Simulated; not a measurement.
**Magnetic state of 1 ML Ni on Pt(111), hcp site, 2 substrate layers from several starts**

Does 1 ML Ni on Pt(111), hcp site, 2 substrate layers prefer parallel or opposed moments?

Main program and level: unnamed code; PBE; plane-wave spin-polarised DFT, collinear, PAW, self-consistent single point; PAW set soft_1.

## 1. Starting point

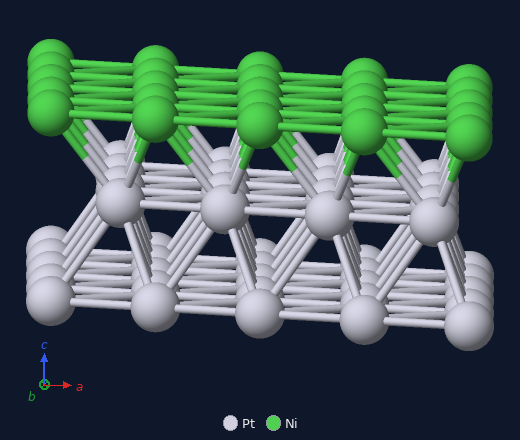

Start, viewed nearly edge on; platinum light grey, nickel green. 4×4×1 cells are drawn. Some periodic images of atoms are drawn too.

The cell holds 3 atoms: 2 Pt and 1 Ni. Its edges and angles: a = 2.773 Å, b = 2.773 Å, c = 18.346 Å, α = 90.0°, β = 90.0°, γ = 120.0°. pseudomorphic film on the measured substrate lattice, hard-sphere layer spacings, unrelaxed, 14 A of vacuum. Vacuum lies along c.

## 2. Start 1: ferro +

A self-consistent run from these starting moments shows which magnetic state they lead to.

All moments start parallel, the simplest order.

The input, input.yaml:

```yaml
crystal:
  lattice:
    - [2.773131, 0.0, 0.0]
    - [-1.386566, 2.401602, 0.0]
    - [0.0, 0.0, 18.346421]
  atoms:
    - { symbol: Pt, position: [0.0, 0.0, 0.381546] }
    - { symbol: Pt, position: [0.666667, 0.333333, 0.504962] }
    - { symbol: Ni, position: [0.0, 0.0, 0.618454], spin: 1.0 }
magnetization:
  spin_polarized: true
kpoints:
  mp_grid: { grid: [16, 16, 1] }
hamiltonian:
  xc: pbe
  pseudopotentials: { kind: paw, paw: { folder: soft_1 } }
scf:
  occupations: { method: fermi_dirac, width: 0.1 }
  lower_state_search: "off"
checkpoint:
  write: ground.run
  compress: false
  write_wavefunctions: false
  write_every: 100000
```

The run is started by

```sh
$ dft run input.yaml --threads 4 --pin off --max-ram 8192MiB --backend cpu --events-out ev --progress --plain --runs-dir out
```

Numbers of over 12 decimals in the logs are rounded to 6 here.

The program printed:

```text
Warning: the atoms were moved onto the symmetric positions of the space group found under crystal.symmetry.tolerance 1.0e-5 (fractional; no operation is sought that the atoms, as they stand in a round, miss by more than twice it, and no atom is moved by as much as it), and the run uses the moved positions. Before a round's move an operation carried an atom to 1.85e-6 Å from where it should land, the largest such dist [...]
Engine: dft, aarch64-unknown-linux-gnu
Pseudopotentials: kind: paw
Pseudopotential: Pt, paw, valence charge 18, recommended cutoff 420 eV (normal), soft_1/Pt.paw
Pseudopotential: Ni, paw, valence charge 18, recommended cutoff 420 eV (normal), soft_1/Ni.paw
Functional definition: PBE
  parameter kappa = 0.804
  parameter beta = 0.066725
  exchange = pbe_x(kappa = kappa, mu = beta*pi^2/3)
  correlation = pbe_c(beta = beta)
Crystal: 3 atoms, lattice volume = 122.186 Å³
Basis set: ecut = 420 eV, 2413 PW (Γ)
Bands: 33, of which v1, the nominal top of the filled ones, is band 27 counted from 1 (26 counted from 0)
Symmetry: 6 space group operations
Space group: P3m1 (ITA 156), of the structure as read, at distance tolerance 5.0e-5 Å
Magnetic group: BNS 156.49 (UNI 1279), of the structure as read, at distance tolerance 5.0e-5 Å
k-points: 30 of 256 (time reversal used)
Non-local potential: Pt, projectors of the file, l = 0: 3, l = 1: 2, l = 2: 2, l = 3: 1
Non-local potential: Ni, projectors of the file, l = 0: 3, l = 1: 2, l = 2: 3, l = 3: 1
PAW form: soft (Blöchl's): semilocal exchange-correlation on the pseudo side does not see the compensation charge
PAW one-centre angular grid: Pt, 590 points (default); XC on 64 Gauss nodes
PAW one-centre angular grid: Ni, 590 points (default); XC on 64 Gauss nodes
Initial density: superposition of atomic densities (neutral atoms: chi_scale 0, normalization atom)
Starting moments: Σ|m| = 1 μB on 1 of 3 sites
Initial wavefunctions: pseudopotential atomic-orbital guess
Functional: x = pbe(κ = 0.804, μ = 0.219515), c = pbe(β = 0.066725)
SCF iter   1: F=—  HF=-30892.464297 eV  |F-HF|=—  |Δ(HF+E_count)|=         —  Δρ=1.18e-1 (↑5.18e-2 ↓1.18e-1)  dr2=8.51e1  dr2_m=1.68e0  M=0.078 μB ∫|m|=0.108 μB  β_m=0.30  ethr=3.10e-3  ⟨swp⟩=8.0  Hψ=9164  notcnv=0
preconditioner: auto → LDOS  [metal: Δε(μ)=0.005 eV  Ē_g=7.427 eV  σ=0.100 eV  W_gap=0.01  n_scr=12 (ndim 8)  ℏωp=18.4 eV  f_vac=0.573  D(μ)=4.00/eV (n_scr^D=14)]
spin=Collinear: LDOS preconditioning applied to the charge; magnetization (m = ρ↑ − ρ↓) channel mixes plain (no charge-response kernel on spin).
SCF iter   2: F=—  HF=-30888.547754 eV  |F-HF|=—  |Δ(HF+E_count)|=    3.92e0  Δρ=4.44e-2 (↑3.33e-2 ↓4.44e-2)  dr2=5.38e0  dr2_m=4.24e-2  M=0.889 μB ∫|m|=0.927 μB  β_m=1.00  ethr=3.10e-3  ⟨swp⟩=3.1  Hψ=5037  notcnv=0  defer=11
SCF iter   3: F=—  HF=-30887.734993 eV  |F-HF|=—  |Δ(HF+E_count)|=   8.13e-1  Δρ=3.38e-2 (↑1.09e-2 ↓3.38e-2)  dr2=5.34e0  dr2_m=2.22e-1  M=0.593 μB ∫|m|=0.681 μB  β_m=0.30  ethr=3.10e-3  ⟨swp⟩=2.1  Hψ=4440  notcnv=0  defer=10
SCF iter   4: F=—  HF=-30887.979444 eV  |F-HF|=—  |Δ(HF+E_count)|=   2.44e-1  Δρ=7.89e-2 (↑1.83e-2 ↓7.89e-2)  dr2=2.45e1  dr2_m=1.21e0  M=1.578 μB ∫|m|=1.634 μB  β_m=1.00  ethr=3.10e-3  ⟨swp⟩=2.5  Hψ=2570  notcnv=0  defer=10
SCF iter   5: F=—  HF=-30887.471102 eV  |F-HF|=—  |Δ(HF+E_count)|=   5.08e-1  Δρ=2.58e-2 (↑2.58e-2 ↓1.09e-2)  dr2=4.03e0  dr2_m=6.75e-2  M=1.476 μB ∫|m|=1.562 μB  β_m=0.30  ethr=3.10e-3  ⟨swp⟩=2.0  Hψ=2619  notcnv=0  defer=10
SCF iter   6: F=—  HF=-30887.581879 eV  |F-HF|=—  |Δ(HF+E_count)|=   1.11e-1  Δρ=2.22e-2 (↑2.22e-2 ↓1.51e-2)  dr2=3.79e0  dr2_m=1.70e-2  M=1.517 μB ∫|m|=1.617 μB  β_m=1.00  ethr=3.10e-3  ⟨swp⟩=1.0  Hψ=2017  notcnv=0  defer=10
SCF iter   7: F=—  HF=-30887.624558 eV  |F-HF|=—  |Δ(HF+E_count)|=   4.27e-2  Δρ=3.17e-2 (↑1.12e-2 ↓3.17e-2)  dr2=1.51e0  dr2_m=5.04e-1  M=1.078 μB ∫|m|=1.212 μB  β_m=0.30  ethr=3.10e-3  ⟨swp⟩=2.0  Hψ=2216  notcnv=0  defer=10
SCF iter   8: F=—  HF=-30887.637604 eV  |F-HF|=—  |Δ(HF+E_count)|=   1.30e-2  Δρ=1.94e-2 (↑6.24e-3 ↓1.94e-2)  dr2=5.64e-1  dr2_m=1.81e-1  M=1.134 μB ∫|m|=1.264 μB  β_m=0.30  ethr=2.79e-3  ⟨swp⟩=1.1  Hψ=2466  notcnv=0  defer=11
SCF iter   9: F=—  HF=-30887.636876 eV  |F-HF|=—  |Δ(HF+E_count)|=   7.29e-4  Δρ=4.61e-3 (↑4.61e-3 ↓7.37e-4)  dr2=7.08e-2  dr2_m=6.91e-3  M=1.283 μB ∫|m|=1.409 μB  β_m=1.00  ethr=1.04e-3  ⟨swp⟩=1.9  Hψ=2815  notcnv=0  defer=11
SCF iter  10: F=—  HF=-30887.642431 eV  |F-HF|=—  |Δ(HF+E_count)|=   5.56e-3  Δρ=1.77e-3 (↑1.77e-3 ↓1.40e-3)  dr2=5.37e-4  dr2_m=2.77e-3  M=1.266 μB ∫|m|=1.399 μB  β_m=0.30  ethr=1.31e-4  ⟨swp⟩=1.9  Hψ=2276  notcnv=0  defer=11
[...]
spin-set hold released at iteration 11 (site moments contracting): the magnetisation degrees of freedom join the quasi-Newton model from the next iteration; the mixer history was flushed
SCF iter  12: F=—  HF=-30887.643963 eV  |F-HF|=—  |Δ(HF+E_count)|=   5.69e-4  Δρ=1.40e-3 (↑8.41e-4 ↓1.40e-3)  dr2=9.76e-4  dr2_m=1.39e-3  M=1.265 μB ∫|m|=1.403 μB  β_m=0.65  ethr=6.18e-7  ⟨swp⟩=1.2  Hψ=1981  notcnv=0  defer=11
SCF iter  13: F=—  HF=-30887.644529 eV  |F-HF|=—  |Δ(HF+E_count)|=   5.66e-4  Δρ=1.00e-3 (↑2.26e-4 ↓1.00e-3)  dr2=2.03e-3  dr2_m=4.09e-4  M=1.269 μB ∫|m|=1.408 μB  β_m=0.82  ethr=6.18e-7  ⟨swp⟩=2.1  Hψ=2423  notcnv=0  defer=11
SCF iter  14: F=—  HF=-30887.644752 eV  |F-HF|=—  |Δ(HF+E_count)|=   2.23e-4  Δρ=2.05e-4 (↑2.05e-4 ↓1.53e-4)  dr2=5.76e-5  dr2_m=2.37e-5  M=1.285 μB ∫|m|=1.427 μB  β_m=0.91  ethr=6.18e-7  ⟨swp⟩=2.5  Hψ=3303  notcnv=0  defer=11
SCF iter  15: F=—  HF=-30887.644776 eV  |F-HF|=—  |Δ(HF+E_count)|=   2.37e-5  Δρ=4.03e-4 (↑1.05e-4 ↓4.03e-4)  dr2=2.84e-4  dr2_m=5.64e-5  M=1.292 μB ∫|m|=1.436 μB  β_m=0.96  ethr=1.07e-7  ⟨swp⟩=2.9  Hψ=4149  notcnv=0  defer=14  recentre
SCF iter  16: F=—  HF=-30887.644772 eV  |F-HF|=—  |Δ(HF+E_count)|=   4.22e-6  Δρ=1.19e-4 (↑1.19e-4 ↓8.21e-5)  dr2=2.39e-5  dr2_m=8.87e-6  M=1.291 μB ∫|m|=1.435 μB  β_m=0.98  ethr=1.07e-7  ⟨swp⟩=2.1  Hψ=3015  notcnv=0  defer=14
SCF iter  17: F=—  HF=-30887.644782 eV  |F-HF|=—  |Δ(HF+E_count)|=   9.89e-6  Δρ=1.47e-4 (↑6.57e-5 ↓1.47e-4)  dr2=7.08e-5  dr2_m=2.60e-6  M=1.296 μB ∫|m|=1.441 μB  β_m=0.80  ethr=4.43e-8  ⟨swp⟩=2.4  Hψ=3642  notcnv=0  defer=14
SCF iter  18: F=—  HF=-30887.644777 eV  |F-HF|=—  |Δ(HF+E_count)|=   4.32e-6  Δρ=2.44e-5 (↑1.96e-5 ↓2.44e-5)  dr2=1.20e-6  dr2_m=3.45e-7  M=1.296 μB ∫|m|=1.441 μB  β_m=0.79  ethr=4.43e-8  ⟨swp⟩=2.0  Hψ=2847  notcnv=0  defer=14
SCF iter  19: F=—  HF=-30887.644778 eV  |F-HF|=—  |Δ(HF+E_count)|=   8.48e-7  Δρ=1.24e-5 (↑1.17e-5 ↓1.24e-5)  dr2=1.54e-6  dr2_m=2.90e-8  M=1.296 μB ∫|m|=1.441 μB  β_m=0.62  ethr=2.21e-9  ⟨swp⟩=2.8  Hψ=4196  notcnv=0  defer=14
SCF iter  20: F=—  HF=-30887.644778 eV  |F-HF|=—  |Δ(HF+E_count)|=   1.72e-7  Δρ=1.42e-5 (↑3.10e-6 ↓1.42e-5)  dr2=5.27e-7  dr2_m=4.18e-8  M=1.296 μB ∫|m|=1.441 μB  β_m=0.75  ethr=2.21e-9  ⟨swp⟩=2.0  Hψ=2864  notcnv=0  defer=14
SCF iter  21: F=-30887.644778 eV  HF=-30887.644778 eV  |F-HF|=6.11e-8  |Δ(HF+E_count)|=   3.80e-8  Δρ=4.85e-6 (↑1.76e-6 ↓4.85e-6)  dr2=6.99e-8  dr2_m=4.73e-9  M=1.296 μB ∫|m|=1.441 μB  ethr=1.85e-10  ⟨swp⟩=1.9  Hψ=4824  notcnv=0
SCF 1 converged in 21 iterations: F = -30887.644778 eV  dr2 = 6.99e-8
  greatest PAW one-centre occupation: 1.001 electrons in one spin orbital (limit 2), on the Ni atom at site 2 (counted from 0), in its partial waves of l = 1
SCF converged after 21 iterations
Magnetization: 1.2960 μB (27.6480 up, 26.3520 down)
Absolute magnetization: 1.4418 μB (∫|ρ↑−ρ↓|, with the PAW one-centre terms)
Spin contamination: 0.0659 ħ² per cell (⟨S²⟩ above its minimum at these occupations)
Per-site moments (μB) at R_I (Å): [(0.151451, 1.143913), (0.311280, 1.083459), (0.887044, 1.083459)]
Free energy (F): -30887.644778 eV
Harris-Foulkes:  -30887.644778 eV  (|F-HF|=6.11e-8)
Internal energy: -30887.456145 eV  (E = F + TS)
E sigma→0 (E₀):  -30887.550461 eV
Entropy (-TS):   -0.188633 eV (-62.878 meV/atom)
Fermi energy:    3.860933 eV
--- Per-component energies (eV) ---
  E_band       = -1479.534315
  E_kinetic    = 1527.439840
  E_local      = -58511.785878  (includes V_loc(G=0)·N_el)
  E_nonlocal   = 293.603151
  E_hartree    = 28566.857357
  E_xc         = -573.450446
  E_vxc        = -682.740323  (∫ρ·V_xc dr)
  E_paw        = -20627.645138  (= ΣΔE_a)
  E_vpaw       = -1239.800829  (= ΣTr[D̂ρ^β])
  E_aug_tail   = 0.003118  (compensation charges beyond the density's cutoff)
  E_ewald      = 18437.521852
  E_smearing   = -0.188633  (= −TS)
  E_closure    = 0.000000  (closes the sum)
  Σ components = -30887.644778   (vs F -30887.644778, Δ=0.00e0)
```

The job ended after 9.5 s (4 threads of Arm Neoverse V2, shared host; peak memory 0.46 GiB).

Site moment by atom:

```csv
atom,site moment (μB)
Pt1,0.151
Pt2,0.311
Ni3,0.887
```

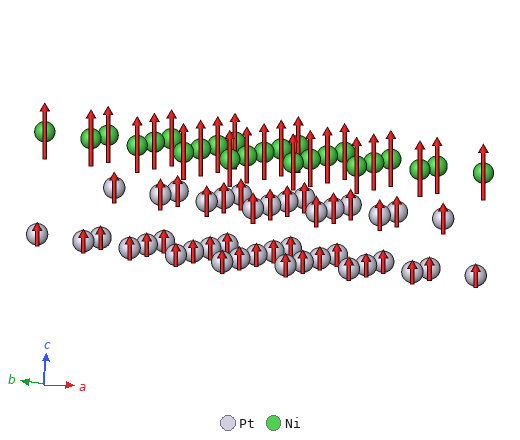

Site moment as arrows, the longest 0.887 μB. Up and down stand for the sign. Arrows give size and sign along the axis of quantisation, drawn up and down the page. Each arrow also spans its atom, so small moments look longer than they are. 4×4×1 cells are drawn. Some periodic images of atoms are drawn too.

The run ends ferromagnetic, with moments up to 0.887 μB.

## 3. Run 2 (antiferro q=(0,1/2,0) +−)

Wavevectors q are in fractions of the reciprocal vectors of the first cell as typed.

Now an order with opposed moments, at the same cutoff and smearing.

This order needs a doubled cell of 6 atoms.

input.yaml, the sections that differ from step 2:

```yaml
crystal:
  lattice:
    - [2.773131, 0.0, 0.0]
    - [-2.773132, 4.803204, 0.0]
    - [0.0, 0.0, 18.346421]
  atoms:
    - { symbol: Pt, position: [0.0, 0.0, 0.381546] }
    - { symbol: Pt, position: [0.0, 0.5, 0.381546] }
    - { symbol: Pt, position: [0.666667, 0.1666665, 0.504962] }
    - { symbol: Pt, position: [0.666667, 0.6666665, 0.504962] }
    - { symbol: Ni, position: [0.0, 0.0, 0.618454], spin: 1.0 }
    - { symbol: Ni, position: [0.0, 0.5, 0.618454], spin: -1.0 }
kpoints:
  mp_grid: { grid: [16, 8, 1] }
# magnetization, hamiltonian, scf, checkpoint: as in step 2
```

The program printed:

```text
[...]
Crystal: 6 atoms, lattice volume = 244.373 Å³
Basis set: ecut = 420 eV, 4805 PW (Γ)
Bands: 66, of which v1, the nominal top of the filled ones, is band 54 counted from 1 (53 counted from 0)
Symmetry: 2 space group operations
[...]
k-points: 41 of 128 (time reversal used)
[...]
Starting moments: Σ|m| = 2 μB on 2 of 6 sites
Starting magnetic order: antiferromagnet; a translation exchanges its spin sublattices: spin-degenerate at every k-point
[...]
SCF iter   1: F=—  HF=-61784.935376 eV  |F-HF|=—  |Δ(HF+E_count)|=         —  Δρ=9.07e-2 (↑9.07e-2 ↓9.07e-2)  dr2=1.69e2  dr2_m=3.31e0  M=0.000 μB ∫|m|=0.198 μB  β_m=0.30  ethr=3.10e-3  ⟨swp⟩=8.0  Hψ=11581  notcnv=0  defer=30
[...]
SCF iter  25: F=-61775.186396 eV  HF=-61775.186396 eV  |F-HF|=3.03e-9  |Δ(HF+E_count)|=  5.89e-10  Δρ=8.89e-7 (↑8.89e-7 ↓8.89e-7)  dr2=3.92e-9  dr2_m=5.29e-10  M=0.000 μB ∫|m|=1.363 μB  ethr=1.45e-11  ⟨swp⟩=1.0  Hψ=6747  notcnv=0
SCF 1 converged in 25 iterations: F = -61775.186396 eV  dr2 = 3.92e-9
[...]
SCF converged after 25 iterations
an eigenvalue changed by more than its tolerance at an iteration that met the thresholds in force, so the SCF went on 1 time: the last check found none over its tolerance
Magnetization: 0.0000 μB (54.0000 up, 54.0000 down)
Absolute magnetization: 1.3734 μB (∫|ρ↑−ρ↓|, with the PAW one-centre terms)
[...]
Per-site moments (μB) at R_I (Å): [(0.00264287, 1.143913), (-0.00264287, 1.143913), (0.032000, 1.083459), (-0.032000, 1.083459), (0.578710, 1.083459), (-0.578710, 1.083459)]
Free energy (F): -61775.186396 eV
[...]
Internal energy: -61774.738572 eV  (E = F + TS)
E sigma→0 (E₀):  -61774.962484 eV
Entropy (-TS):   -0.447824 eV (-74.637 meV/atom)
Fermi energy:    3.846320 eV
[...]
```

Run time: 29 s. Hardware: 4 threads; peak memory 1.1 GiB.

Site moment by atom:

```csv
atom,site moment (μB)
Pt1,0.003
Pt2,-0.003
Pt3,0.032
Pt4,-0.032
Ni5,0.579
Ni6,-0.579
```

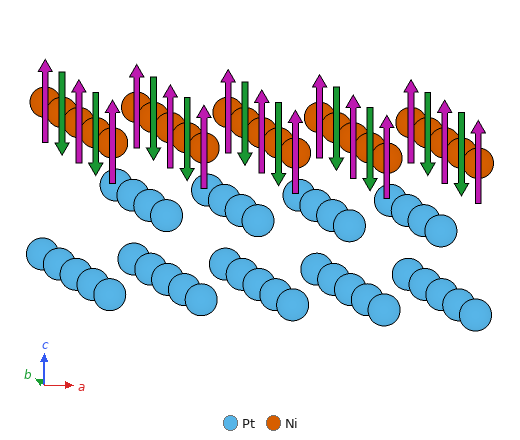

Site moment as arrows, the longest 0.579 μB. Up and down stand for the sign. Arrows give size and sign along the axis of quantisation, drawn up and down the page. The two directions have two colours. 4×2×1 cells are drawn. Some periodic images of atoms are drawn too.

The run ends antiferromagnetic, with moments up to 0.579 μB, 17.2 meV an atom above the first run in free energy.

## 4. Ranking

Lowest of the starts tried; no proof of the ground state. Ranking, by row:

```csv
typed order,final state,order kept,energy over the lowest (meV an atom),energy (meV a magnetic atom),largest moment (μB),net moment (μB a cell),atoms
ferro +,ferromagnetic,yes,0,0,0.887,1.296,3
"antiferro q=(0,1/2,0) +-",antiferromagnetic,yes,17.19,51.58,0.579,0,6
```

## 5. Results

```yaml
lowest_state_found: ferromagnetic (typed ferro +)
largest_site_moment_in_that_state: 0.887 μB
net_moment_a_cell_in_that_state: 1.3 μB
next_state: antiferromagnetic, 51.6 meV a magnetic atom higher
```

In words: Of the runs that finished, the ferromagnetic state from the start «ferro +» lies lowest, with moments up to 0.887 μB, 52 meV a magnetic atom below the next, an antiferromagnetic state. These are free energies at a smearing of 0.1 eV; extrapolated to zero width the step to the next state is 69.2 meV a magnetic atom.

**Limits.** Only free energies at a smearing of 0.1 eV are compared; with states at the Fermi level the differences shift at zero width. Only 2 distinct end states were reached, which is no proof of the ground state: further patterns and wavevectors are not in the ranking. The self-consistent state leaves out spin–orbit coupling, though moments sit on 4d or 5d atoms. The program's own search for lower states was off in the run that this rests on.

[Logs and program files are shortened in this print: banners, set-up blocks, solver, clock and traceback lines can be left out without a mark of their own.]

[Logs are printed without paths, hosts, clocks, repeated set-up lines and the standing remarks that a program may print on its own settings, such as how far it seeks lower states.]

[Hosts, paths, dates, database ids (printed as entryN), source tags and the programs' standing remarks are cut or masked in the printed files.]

[Where a cell is said to come from a database of computed structures, the database is the Materials Project.]
